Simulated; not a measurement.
# interstitial Si in Si: molecular dynamics

Purpose: to see whether the interstitial stays in its void or moves on. The start is relaxed first. Runs: 150 steps of 3 fs under a Langevin thermostat at 1500 K; 300 steps of 2 fs under a Langevin thermostat at 2100 K. The host cell (diamond) has 16 atoms; the extra atom is the last.

Program: an electronic-structure code. Level of theory: DFT PBEsol, plane waves, PAW, scalar-relativistic, no spin polarisation. These are calculated values, not measurements.

## Step 1: The system as given

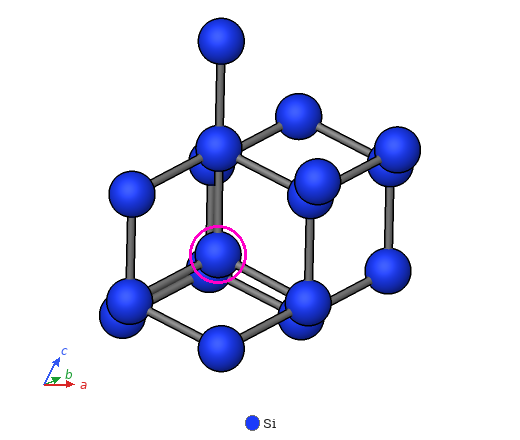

Start, viewed from a free direction; silicon blue. Each atom of the cell is drawn once, at one copy chosen for all pictures, so bonds across the cell's faces may be missing. Ringed: Si17.

Coordinates:

```
CELL_PARAMETERS angstrom
0.00000 5.43000 5.43000
5.43000 0.00000 5.43000
5.43000 5.43000 0.00000
ATOMIC_POSITIONS crystal
Si 0.00000 0.00000 0.00000
Si 0.12500 0.12500 0.12500
Si 0.00000 0.00000 0.50000
Si 0.12500 0.12500 0.62500
Si 0.00000 0.50000 0.00000
Si 0.12500 0.62500 0.12500
Si 0.00000 0.50000 0.50000
Si 0.12500 0.62500 0.62500
Si 0.50000 0.00000 0.00000
Si 0.62500 0.12500 0.12500
Si 0.50000 0.00000 0.50000
Si 0.62500 0.12500 0.62500
Si 0.50000 0.50000 0.00000
Si 0.62500 0.62500 0.12500
Si 0.50000 0.50000 0.50000
Si 0.62500 0.62500 0.62500
Si 0.25211 0.25209 0.25259
```

## Step 2: Preparing the start

File input.yaml:

```yaml
crystal:
  lattice:
    - [0.0, 5.43, 5.43]
    - [5.43, 0.0, 5.43]
    - [5.43, 5.43, 0.0]
  atoms:
    - { symbol: Si, position: [0.0, 0.0, 0.0] }
    - { symbol: Si, position: [0.125, 0.125, 0.125] }
    - { symbol: Si, position: [0.0, 0.0, 0.5] }
    - { symbol: Si, position: [0.125, 0.125, 0.625] }
    - { symbol: Si, position: [0.0, 0.5, 0.0] }
    - { symbol: Si, position: [0.125, 0.625, 0.125] }
    - { symbol: Si, position: [0.0, 0.5, 0.5] }
    - { symbol: Si, position: [0.125, 0.625, 0.625] }
    - { symbol: Si, position: [0.5, 0.0, 0.0] }
    - { symbol: Si, position: [0.625, 0.125, 0.125] }
    - { symbol: Si, position: [0.5, 0.0, 0.5] }
    - { symbol: Si, position: [0.625, 0.125, 0.625] }
    - { symbol: Si, position: [0.5, 0.5, 0.0] }
    - { symbol: Si, position: [0.625, 0.625, 0.125] }
    - { symbol: Si, position: [0.5, 0.5, 0.5] }
    - { symbol: Si, position: [0.625, 0.625, 0.625] }
    - { symbol: Si, position: [0.2521103, 0.2520898, 0.252588] }
basis:
  ecutwfc: 420.0
kpoints:
  mp_grid: { grid: [2, 2, 2] }
hamiltonian:
  xc: pbesol
  pseudopotentials: { kind: paw, paw: { folder: soft_1 } }
scf:
  occupations: { method: fermi_dirac, width: 0.05 }
  lower_state_search: "off"
relax:
  f_tol: 0.08
  max_steps: 25
  adjacent_minimum: "off"
output:
  write_density: true
  write_potential: true
  elf: true
  volumetric_format: npy
```

On the command line:

```console
$ dft run input.yaml --threads 1 --pin off --max-ram 3072MiB --backend cpu --events-out ev --progress --plain --runs-dir out
```

The log of the run (excerpt; [...] marks lines left out):

```text
Warning: at least one further symmetry operation maps every atom of the structure, as the run holds it, onto an atom to within 2.73e-5 (fractional), and is not used: no operation is sought that the atoms, as the run holds them, miss by more than 2.00e-5, twice crystal.symmetry.tolerance [...]
Warning: <dir> the record states the generating functional pbe (its physics header spells it `PBE`), which answers neither for hamiltonian.xc's functional nor for the pbesol family's — results may be inconsistent (PPs are generated against a specific XC)
Warning: RAYON_NUM_THREADS=1 ignored (pool sized by the plan → 1); use --threads N
[...]
Pseudopotentials: kind: paw
Pseudopotential: Si, paw, valence charge 4, recommended cutoff 420 eV (normal), <dir>
Functional definition: PBEsol
[...]
Crystal: 17 atoms, lattice volume = 320.206 Å³
Basis set: ecut = 420 eV, 6231 PW (Γ), exchange–correlation on 108×108×108 points (8 copies of the dense FFT grid, shifted against one another)
Bands: 51, of which v1, the nominal top of the filled ones, is band 34 counted from 1 (33 counted from 0)
Symmetry: 1 space group operations
Space group: P1 (ITA 1), of the structure as read, at distance tolerance 6.8e-5 Å
k-points: 8
[...]
SCF iter   1: F=—  HF=-10563.499545 eV  |F-HF|=—  |Δ(HF+E_count)|=         —  Δρ=4.49e-2  dr2=6.59e0  ethr=3.10e-3  ⟨swp⟩=10.2  Hψ=2522  notcnv=0  defer=12
[...]
relax step   1: F+E_penalty+E_count = -10561.52456134 eV  Δ(F+E_penalty+E_count) = +0.000e0 eV  max|allowed force component| = 5.819e-1 eV/Å  Δτ_max = 0.0000 Å  (7 SCF iters, dr2 threshold 1.00e-4 eV, accepted)
[...]
relax step   2: F+E_penalty+E_count = -10561.63546977 eV  Δ(F+E_penalty+E_count) = -1.109e-1 eV  max|allowed force component| = 2.029e-1 eV/Å  Δτ_max = 0.0288 Å  (5 SCF iters, dr2 threshold 2.12e-5 eV, accepted)
[...]
SCF iter   3: F=—  HF=-10561.651085 eV  |F-HF|=—  |Δ(HF+E_count)|=   1.52e-4  Δρ=1.67e-4  dr2=6.88e-5  ethr=1.38e-6  ⟨swp⟩=2.0  Hψ=505  notcnv=0  defer=28
```

## Step 3: More of the same log: start relaxed

The log, continued:

```text
SCF iter   4: F=—  HF=-10561.651024 eV  |F-HF|=—  |Δ(HF+E_count)|=   6.10e-5  Δρ=2.49e-5  dr2=2.52e-6  ethr=1.01e-7  ⟨swp⟩=2.4  Hψ=593  notcnv=0  defer=28
SCF iter   5: F=-10561.651024 eV  HF=-10561.651024 eV  |F-HF|=6.20e-9  |Δ(HF+E_count)|=   1.77e-7  Δρ=4.86e-6  dr2=9.87e-8  ethr=1.47e-10  ⟨swp⟩=8.8  Hψ=2867  notcnv=0
SCF 3 converged in 5 iterations: F = -10561.651024 eV  dr2 = 9.87e-8
relax step   3: F+E_penalty+E_count = -10561.65102430 eV  Δ(F+E_penalty+E_count) = -1.555e-2 eV  max|allowed force component| = 1.897e-2 eV/Å  Δτ_max = 0.0210 Å  (5 SCF iters, accepted)
NSCF: frozen V_eff on 8 k-points
the band table was solved once a step of the walk had ended and its energy, with any forces and stress, was formed, with the checks that follow a solve (2615 applications of the Hamiltonian). They found nothing against the state; the energy, forces and stress were not computed again (output.eigenvalues in the input reference)
SCF converged after 5 iterations
Free energy (F): -10561.651024 eV
Harris-Foulkes:  -10561.651024 eV  (|F-HF|=6.20e-9)
Internal energy: -10561.614408 eV  (E = F + TS)
E sigma→0 (E₀):  -10561.632716 eV
Entropy (-TS):   -0.036616 eV (-2.154 meV/atom)
Fermi energy:    7.168212 eV
--- Per-component energies (eV) ---
  E_band       = 108.740205
  E_kinetic    = 703.033163
  E_local      = -404.261965  (includes V_loc(G=0)·N_el)
  E_nonlocal   = 390.166598
  E_hartree    = 133.124703
  E_xc         = -956.283466
  E_vxc        = -819.934316  (∫ρ·V_xc dr)
  E_paw        = -8461.158591  (= ΣΔE_a)
  E_vpaw       = -26.514235  (= ΣTr[D̂ρ^β])
  E_aug_tail   = 0.000643  (compensation charges beyond the density's cutoff)
  E_ewald      = -1966.772025
  E_core_change = 0.536532  (= ΣΔE_core)
  E_smearing   = -0.036616  (= −TS)
  E_closure    = 0.000000  (closes the sum)
  Σ components = -10561.651024   (vs F -10561.651024, Δ=0.00e0)
--- Forces (eV/Å), atoms counted from 1 ---
  atom   1  Si     0.00597462     0.00600437     0.00540022
  atom   2  Si    -0.01870349    -0.01869506    -0.01883565
  atom   3  Si    -0.00370020    -0.00369124     0.01808882
  atom   4  Si    -0.00370292    -0.00368438     0.00649264
  atom   5  Si    -0.00338023     0.01896354    -0.00354899
  atom   6  Si    -0.00272807     0.00567660    -0.00304520
  atom   7  Si    -0.00813718     0.00188483     0.00235892
  atom   8  Si    -0.01366746     0.01178289     0.01194494
  atom   9  Si     0.01892839    -0.00338310    -0.00356352
  atom  10  Si     0.00570890    -0.00276016    -0.00309409
  atom  11  Si     0.00189213    -0.00814066     0.00233981
  atom  12  Si     0.01178680    -0.01365694     0.01193845
  atom  13  Si     0.00221168     0.00218641    -0.00805269
  atom  14  Si     0.01190608     0.01189317    -0.01380839
  atom  15  Si     0.00297460     0.00298297     0.00270248
  atom  16  Si    -0.01088112    -0.01088103    -0.01092069
  atom  17  Si     0.00348883     0.00348907     0.00357742
  max |Σ_I F_I| component: 2.87e-5 eV/Å
--- Band table (eV; the first three rows and the last of 8) ---
  k-point 0: bands = ["-5.9808", "-3.4238", "-3.2778", "-3.2776", "-3.2746", "-2.4706", "-1.3957", "-1.3957", "-1.3953", "-1.2112", "-1.2112", "-0.8498", "-0.3923", "-0.3913", "-0.3913", "2.9450", "2.9470", "2.9470", "3.8429", "3.8429", "3.8437", "3.9559", "5.1431", "5.1431", "5.2230", "5.2232", "5.2274", "5.5249", "5.5250", "5.5262", "6.4365", "6.4366", "6.4388", "6.9652", "6.9765", "6.9770", "7.2539", "7.2540", "7.6322", "7.6323", "7.6342", "8.0011", "8.4276", "8.4278", "8.4314", "9.3799", "9.3873", "9.3877", "9.7503", "9.7503", "9.8877"]
  k-point 1: bands = ["-5.5790", "-4.6127", "-3.2270", "-3.0829", "-3.0781", "-2.6024", "-2.5528", "-2.5503", "-0.9310", "-0.1709", "0.1887", "0.1931", "0.2582", "0.2631", "1.4059", "2.4234", "2.4249", "2.4894", "2.6899", "3.0229", "3.0239", "3.1412", "3.8451", "3.8482", "4.3679", "4.3687", "4.4860", "4.5098", "5.6490", "5.6906", "5.6953", "5.8421", "5.8463", "6.8747", "7.7228", "7.7363", "8.0789", "8.0823", "8.4960", "8.5588", "8.9986", "9.0014", "9.5425", "10.1375", "10.1384", "10.2506", "10.6005", "10.6042", "11.0139", "11.0198", "11.3480"]
  k-point 2: bands = ["-5.5791", "-4.6126", "-3.2269", "-3.0832", "-3.0781", "-2.6024", "-2.5529", "-2.5502", "-0.9311", "-0.1710", "0.1886", "0.1932", "0.2581", "0.2632", "1.4063", "2.4236", "2.4252", "2.4896", "2.6898", "3.0228", "3.0239", "3.1412", "3.8450", "3.8481", "4.3680", "4.3688", "4.4858", "4.5101", "5.6488", "5.6906", "5.6952", "5.8420", "5.8465", "6.8746", "7.7224", "7.7361", "8.0791", "8.0827", "8.4957", "8.5588", "8.9981", "9.0008", "9.5425", "10.1375", "10.1385", "10.2509", "10.6009", "10.6049", "11.0141", "11.0200", "11.3478"]
  k-point 7: bands = ["-5.5802", "-4.6100", "-3.2251", "-3.0826", "-3.0822", "-2.6018", "-2.5511", "-2.5510", "-0.9342", "-0.1748", "0.1896", "0.1898", "0.2606", "0.2608", "1.4136", "2.4294", "2.4296", "2.4932", "2.6878", "3.0229", "3.0229", "3.1398", "3.8435", "3.8436", "4.3688", "4.3689", "4.4808", "4.5168", "5.6502", "5.6902", "5.6902", "5.8446", "5.8448", "6.8700", "7.7227", "7.7233", "8.0871", "8.0874", "8.4905", "8.5579", "8.9884", "8.9885", "9.5436", "10.1395", "10.1396", "10.2559", "10.6146", "10.6149", "11.0206", "11.0208", "11.3499"]
--- Relaxed structure (3 steps of the walk, 3 accepted, 0 SCFs on fresh bases) ---
  F+E_penalty+E_count = -10561.65102430 eV   max|allowed force component| = 1.897e-2 eV/Å
  atoms:
    - { symbol: Si, position: [0.0005800069139312588, 0.0005752667713312404, 0.0006888477262529463] }
    - { symbol: Si, position: [0.12347183720370325, 0.12347157712663656, 0.12347618938426093] }
    - { symbol: Si, position: [-0.003071347470156833, -0.0030709453092548087, 0.5036231696932277] }
    - { symbol: Si, position: [0.1226677404364405, 0.12266661775205727, 0.6323158911692401] }
    - { symbol: Si, position: [-0.0030752684452513, 0.5036042863673436, -0.003083549560903953] }
    - { symbol: Si, position: [0.12268931090461505, 0.6321937623057308, 0.12271886706786289] }
    - { symbol: Si, position: [-0.0032727516935869005, 0.5030943437075803, 0.503148168658577] }
    - { symbol: Si, position: [0.12630217635947294, 0.6245552633078904, 0.6245485497336201] }
    - { symbol: Si, position: [0.5036051439119135, -0.003074780728949844, -0.0030834790253488897] }
    - { symbol: Si, position: [0.6321989197963694, 0.12268713292087341, 0.1227178987375584] }
    - { symbol: Si, position: [0.503096214674797, -0.003273281695098912, 0.5031477697223878] }
    - { symbol: Si, position: [0.624554909516706, 0.12630350995223144, 0.6245484054633517] }
    - { symbol: Si, position: [0.5031032383056503, 0.503100909573227, -0.0032576448419335824] }
    - { symbol: Si, position: [0.624555777098801, 0.6245559836373739, 0.12627251103119852] }
    - { symbol: Si, position: [0.4998220815240851, 0.4998234097031799, 0.49979233275631885] }
    - { symbol: Si, position: [0.6243163178563356, 0.6243158049286868, 0.6243307405664482] }
    - { symbol: Si, position: [0.2505659931061747, 0.25056093967916165, 0.2506833317178819] }
```

Wall time 20 s (1 thread of Intel Xeon Platinum 8488C (Sapphire Rapids), shared host); peak memory 0.58 GiB.

Relaxation path:

```csv
step,energy from step 1 (eV/cell),largest force component (eV/Å)
1,0.0000,0.5819
2,-0.1109,0.2029
3,-0.1265,0.0190
```

Step 1 is the start.

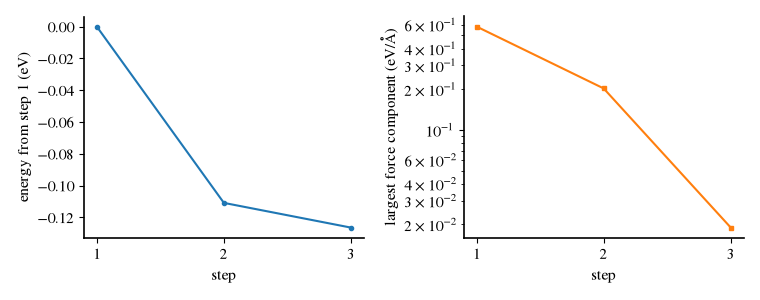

How energy and force went from step to step.

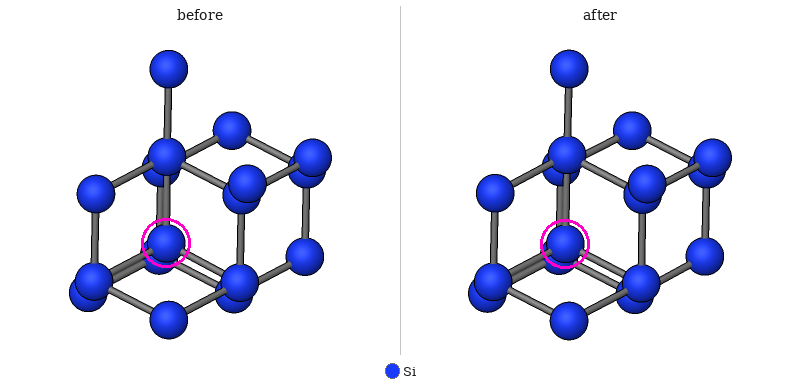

Before and after, at one scale. Each atom of the cell is drawn once, at one copy chosen for all pictures, so bonds across the cell's faces may be missing.

The largest move, 0.05 Å, is shared by several atoms, Si4 among them.

## Step 4: Run 1

150 steps of 3 fs under a Langevin thermostat at 1500 K, from the relaxed start.

File input.yaml:

```yaml
crystal:
  lattice:
    - [0.0, 5.43, 5.43]
    - [5.43, 0.0, 5.43]
    - [5.43, 5.43, 0.0]
  atoms:
    - { symbol: Si, position: [0.00058001, 0.00057527, 0.00068885] }
    - { symbol: Si, position: [0.12347184, 0.12347158, 0.12347619] }
    - { symbol: Si, position: [-0.00307135, -0.00307095, 0.50362317] }
    - { symbol: Si, position: [0.12266774, 0.12266662, 0.63231589] }
    - { symbol: Si, position: [-0.00307527, 0.50360429, -0.00308355] }
    - { symbol: Si, position: [0.12268931, 0.63219376, 0.12271887] }
    - { symbol: Si, position: [-0.00327275, 0.50309434, 0.50314817] }
    - { symbol: Si, position: [0.12630218, 0.62455526, 0.62454855] }
    - { symbol: Si, position: [0.50360514, -0.00307478, -0.00308348] }
    - { symbol: Si, position: [0.63219892, 0.12268713, 0.1227179] }
    - { symbol: Si, position: [0.50309621, -0.00327328, 0.50314777] }
    - { symbol: Si, position: [0.62455491, 0.12630351, 0.62454841] }
    - { symbol: Si, position: [0.50310324, 0.50310091, -0.00325764] }
    - { symbol: Si, position: [0.62455578, 0.62455598, 0.12627251] }
    - { symbol: Si, position: [0.49982208, 0.49982341, 0.49979233] }
    - { symbol: Si, position: [0.62431632, 0.6243158, 0.62433074] }
    - { symbol: Si, position: [0.25056599, 0.25056094, 0.25068333] }
basis:
  ecutwfc: 420.0
kpoints:
  mp_grid: { grid: [2, 2, 2] }
hamiltonian:
  xc: pbesol
  pseudopotentials: { kind: paw, paw: { folder: soft_1 } }
scf:
  occupations: { method: fermi_dirac, width: 0.05 }
  lower_state_search: "off"
md:
  timestep: 3.0
  n_steps: 150
  ensemble: nvt_langevin
  temperature: 1500.0
  initial_velocities: maxwell_boltzmann
  seed: 257423
  friction: 0.02
```

On the command line:

```console
$ dft run input.yaml --threads 1 --pin off --max-ram 3072MiB --backend cpu --events-out ev --progress --plain --runs-dir out
```

The log of the run (excerpt; [...] marks lines left out):

```text
Warning: md: disabling space-group detection — thermal motion breaks the input geometry's symmetry, so no spatial operation reduces the k-mesh or symmetrises the density; time reversal is kept, so that k and −k are solved as one point where they differ and the mesh holds both, and exact [...]
Warning: <dir> the record states the generating functional pbe (its physics header spells it `PBE`), which answers neither for hamiltonian.xc's functional nor for the pbesol family's — results may be inconsistent (PPs are generated against a specific XC)
Warning: RAYON_NUM_THREADS=1 ignored (pool sized by the plan → 1); use --threads N
[...]
[... 1 set-up line as earlier in the session ...]
[...]
md step     0: t =     0.00 fs  T =  1411.8 K  F+E_penalty+E_count = -10561.65102431 eV  E_kin = 3.102240 eV  (8 SCF iters)
[...]
md step     8: t =    24.00 fs  T =  1005.1 K  F+E_penalty+E_count = -10558.30185441 eV  E_kin = 2.208613 eV  (6 SCF iters)
[...]
md step    16: t =    48.00 fs  T =  1376.4 K  F+E_penalty+E_count = -10559.44004755 eV  E_kin = 3.024588 eV  (6 SCF iters)
[...]
md step    24: t =    72.00 fs  T =   839.7 K  F+E_penalty+E_count = -10558.90912831 eV  E_kin = 1.845067 eV  (6 SCF iters)
[...]
md step    32: t =    96.00 fs  T =  1123.8 K  F+E_penalty+E_count = -10559.25612429 eV  E_kin = 2.469384 eV  (6 SCF iters)
md step    33: t =    99.00 fs  T =   931.1 K  F+E_penalty+E_count = -10559.08414960 eV  E_kin = 2.046000 eV  (6 SCF iters)
md step    34: t =   102.00 fs  T =  1114.0 K  F+E_penalty+E_count = -10559.02580084 eV  E_kin = 2.447953 eV  (6 SCF iters)
```

## Step 5: The log goes on: dynamics from the start

The log, continued (excerpt; [...] marks lines left out):

```text
md step    35: t =   105.00 fs  T =  1095.4 K  F+E_penalty+E_count = -10559.08529585 eV  E_kin = 2.407083 eV  (6 SCF iters)
[...]
md step    52: t =   156.00 fs  T =  1267.1 K  F+E_penalty+E_count = -10558.45558933 eV  E_kin = 2.784444 eV  (6 SCF iters)
[...]
md step    69: t =   207.00 fs  T =   926.1 K  F+E_penalty+E_count = -10557.89850795 eV  E_kin = 2.035137 eV  (6 SCF iters)
[...]
  atom   4  Si     0.38908346     0.48636722     0.43468517
  atom   5  Si     0.03571872    -0.03406474    -0.85018852
  atom   6  Si    -1.48708388    -0.14802947    -0.86766349
  atom   7  Si     0.42441151     0.45446706     0.60274138
  atom   8  Si    -0.26801789    -0.55568727     0.73353692
[...]
--- Band table (eV; the first three rows and the last of 8) ---
[...]
--- MD trajectory: 150 steps, t = 0.0 → 450.0 fs ---
  final state: T = 1305.8 K   F+E_penalty+E_count = -10557.93364467 eV   E_kin = 2.869474 eV
```

Run time: 10 min. Hardware: 1 thread of Intel Xeon Platinum 8488C (Sapphire Rapids), shared host; peak memory 0.66 GiB.

(Continued in part 2 of 3.)
